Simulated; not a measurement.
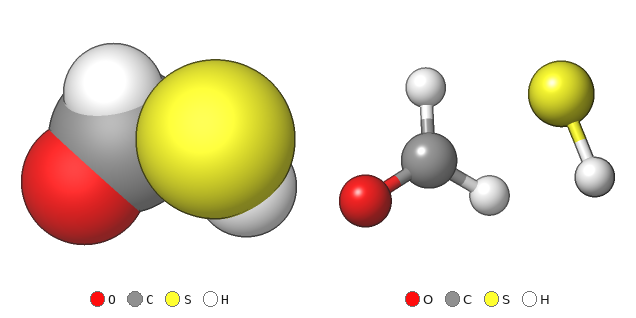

The same structure drawn twice, from different directions.

The species has charge −1 and is a spin singlet. The geometry was computed by an optimisation with PBE0-D4/def2-TZVPD. No frequency run is at hand to confirm it as a minimum.

> Which formula does it have?

CH3OS(-), 6 atoms: 1 carbon, 3 hydrogen, 1 oxygen and 1 sulfur. Judged by distances it falls into 2 fragments: CH2O, HS.

> How many atoms are distinct by symmetry?

6: 1 O, 1 C, 1 S, 1 H, 1 H, 1 H.

> How many bonds of each kind are drawn?

2 C–H, 1 C–O, 1 S–H. Sticks follow a distance rule.

Run time: the PBE0-D4/def2-TZVPD run behind this (6 atoms in its input) needed 31 s on 2 threads of Arm Neoverse V2. The host was shared, and the program was a development build.
